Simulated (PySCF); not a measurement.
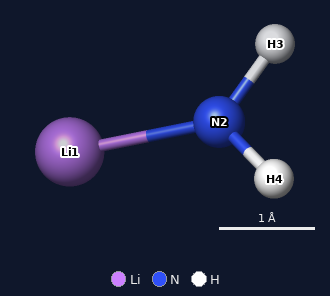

Figure 1. The structure as given in the input (ball-and-stick view, seen at a tilt; atoms are numbered from 1 in the order of the input). Sticks mark near contacts. Bond lengths as drawn: H–N 1.02 Å and Li–N 1.71 Å.

# What a change does: NMR shielding calculation on LiNH2

System: LiNH2 (Lithium Amide), SMILES [Li][NH2].
Method of run A: GIAO PBE0/pcSseg-1 NMR shielding, non-relativistic, IEF-PCM acetonitrile (PySCF 2.14.0).

The geometry comes from this level: PBE0-D3(BJ)/def2-SVP. Text and figures count atoms from 1; the logs count them from 0 in places.

The input, run A:
```
{"job": {"kind": "nmr", "xc": "PBE0", "basis": "pcSseg-1", "solvent": "acetonitrile", "pop": true}, "charge": 0, "multiplicity": 1}
Li     1.209309    -0.586986    -0.895711
N     -0.072355     0.033354     0.058296
H     -0.393184    -0.276697     0.976324
H     -0.703134     0.805036    -0.163247
```

The first line tells a small driver script what to run in PySCF; the rest is the geometry in Å.

Launched with:
```bash
OMP_NUM_THREADS=1 python <driver script> task.json out
```

Hardware: 1 CPU thread, shared host.

Output (run A):
```
coarse grid: 3376 points
cycle   1  E = -63.2878793281  dE = -7.295e-02  |g| = 6.739e-01  |ddm| = 1.428e+00
cycle   2  E = -63.0875322265  dE =  2.003e-01  |g| = 1.100e+00  |ddm| = 1.282e+00
cycle   3  E = -63.3913168778  dE = -3.038e-01  |g| = 5.776e-02  |ddm| = 8.902e-01
cycle   4  E = -63.3921353523  dE = -8.185e-04  |g| = 8.004e-03  |ddm| = 4.271e-02
cycle   5  E = -63.3921478972  dE = -1.254e-05  |g| = 3.529e-04  |ddm| = 5.925e-03
cycle   6  E = -63.3921480276  dE = -1.304e-07  |g| = 9.393e-05  |ddm| = 9.773e-04
final grid: 32584 points
cycle   7  E = -63.3946956635  dE = -5.915e-05  |g| = 5.668e-03  |ddm| = 1.333e-02
cycle   8  E = -63.3946885591  dE =  7.104e-06  |g| = 8.005e-03  |ddm| = 7.670e-03
cycle   9  E = -63.3947021285  dE = -1.357e-05  |g| = 5.470e-04  |ddm| = 5.140e-03
cycle  10  E = -63.3947021905  dE = -6.200e-08  |g| = 3.664e-05  |ddm| = 3.839e-04
cycle  11  E = -63.3947021910  dE = -4.689e-10  |g| = 7.757e-06  |ddm| = 4.889e-05
converged SCF energy = -63.3947021910

GIAO shielding tensors (ppm)
atom      isotropic    diamagn.    paramagn.     s11        s22        s33       span
  0 Li      87.130      99.294     -12.165     75.310     82.094    103.985     28.675
  1 N      281.845     314.010     -32.165    258.752    283.898    302.885     44.133
  2 H       32.984      31.192       1.791     27.151     28.604     43.196     16.045
  3 H       32.977      31.186       1.791     27.171     28.612     43.147     15.977
```

For run B the input was changed thus:
```diff
-"solvent": "acetonitrile"
-"pop": true
+"solvent": "chloroform"
+"pop": false
```

Predict how the results change.

The total energy of run B is 3.3 kcal/mol higher: the change of the electrostatic solvation energy at this fixed geometry, without cavity or dispersion terms. The HOMO goes from −5.29 to −5.07 eV. The LUMO goes from −0.19 to −0.33 eV. The dipole moment goes from 4.73 to 4.61 D. Of all shieldings, the largest change is that of N2, by −4.5 ppm. The number of SCF iterations is the same.

Output (run B):
```
coarse grid: 3376 points
cycle   1  E = -63.2812411321  dE = -6.651e-02  |g| = 6.760e-01  |ddm| = 1.428e+00
cycle   2  E = -63.0535428487  dE =  2.277e-01  |g| = 1.141e+00  |ddm| = 1.329e+00
cycle   3  E = -63.3858557473  dE = -3.323e-01  |g| = 6.431e-02  |ddm| = 9.412e-01
cycle   4  E = -63.3869041450  dE = -1.048e-03  |g| = 9.091e-03  |ddm| = 5.017e-02
cycle   5  E = -63.3869199583  dE = -1.581e-05  |g| = 4.686e-04  |ddm| = 6.506e-03
cycle   6  E = -63.3869200760  dE = -1.177e-07  |g| = 5.588e-05  |ddm| = 8.084e-04
final grid: 32584 points
cycle   7  E = -63.3894657022  dE = -5.903e-05  |g| = 5.661e-03  |ddm| = 1.329e-02
cycle   8  E = -63.3894580471  dE =  7.655e-06  |g| = 8.133e-03  |ddm| = 7.805e-03
cycle   9  E = -63.3894721582  dE = -1.411e-05  |g| = 5.634e-04  |ddm| = 5.261e-03
cycle  10  E = -63.3894722237  dE = -6.555e-08  |g| = 3.800e-05  |ddm| = 3.984e-04
cycle  11  E = -63.3894722242  dE = -4.660e-10  |g| = 7.671e-06  |ddm| = 4.603e-05
converged SCF energy = -63.3894722242

GIAO shielding tensors (ppm)
atom      isotropic    diamagn.    paramagn.     s11        s22        s33       span
  0 Li      86.663      99.509     -12.846     74.557     81.800    103.633     29.076
  1 N      277.375     313.640     -36.265    257.634    274.283    300.209     42.575
  2 H       32.813      31.094       1.719     27.077     28.614     42.748     15.671
  3 H       32.807      31.089       1.718     27.100     28.625     42.696     15.597
```

The two runs side by side:

```csv
quantity,run A,run B
outcome,converged,converged
total energy (hartree),−63.394702,−63.389472
HOMO (eV),−5.29,−5.07
LUMO (eV),−0.19,−0.33
dipole moment (D),4.73,4.61
shielding of Li1 (ppm),87.1,86.7
shielding of N2 (ppm),281.8,277.4
shielding of H3 (ppm),33.0,32.8
shielding of H4 (ppm),33.0,32.8
SCF iterations,11,11
basis functions,39,39
wall time (shared host),3.1 s,1.3 s
```

Hardware for the timed runs behind this: one thread of Intel Xeon at 2.5 GHz. The machines were shared with other jobs.
